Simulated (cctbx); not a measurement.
# What bonding does to the structure factors of RbVF₃

RbVF₃ in the cubic space group Pm3̄m, with a = 4.236 Å. Static structure factors of the conventional cell, from a density by PBE in GPAW (a 550 eV cutoff and 5 × 5 × 5 k-points), are set against those of free spherical atoms at the same places. The cell and the atoms were relaxed with PBE first. The run is spin-polarised and started ferromagnetic.

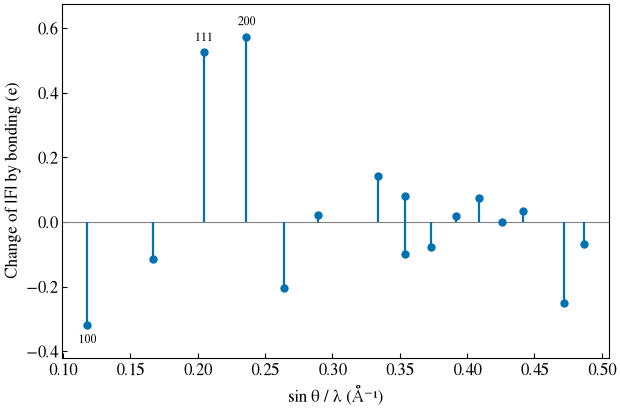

Among the reflections shown the largest change is on 200: |F| goes from 61.70 to 62.28 e, a change of +0.9 %.

| reflection | d (Å) | free atoms (e) | crystal (e) | change (e) |
| --- | --- | --- | --- | --- |
| 100 | 4.236 | 5.30 | 4.98 | −0.320 |
| 110 | 2.995 | 41.71 | 41.59 | −0.115 |
| 111 | 2.446 | 32.13 | 32.66 | 0.525 |
| 200 | 2.118 | 61.70 | 62.28 | 0.574 |
| 210 | 1.894 | 5.99 | 5.79 | −0.203 |
| 211 | 1.729 | 34.67 | 34.69 | 0.023 |
| 220 | 1.498 | 50.72 | 50.86 | 0.141 |
| 221 | 1.412 | 6.41 | 6.31 | −0.098 |

The structure is taken as given: this run doesn't tell whether it is the form that the compound takes at room conditions.

Unless a measurement is named, the values are calculated.

Measured cost of this study's runs, whether or not they are used above (RbVF3), on shared hosts:

| program | run | level | atoms | k-mesh | cutoff | hardware | wall time |
| --- | --- | --- | --- | --- | --- | --- | --- |
| GPAW | SCF and density | PBE, spin-polarised | 5 | 5×5×5 | 550 eV | 4 MPI ranks of Arm Neoverse N1 | 20 s |
| cctbx | structure factors | – | – | – | – | 1 thread of Arm Neoverse N1 | 0.44 s |

Each time is that of one step. Some steps read the files of earlier runs, which need not all be listed here.
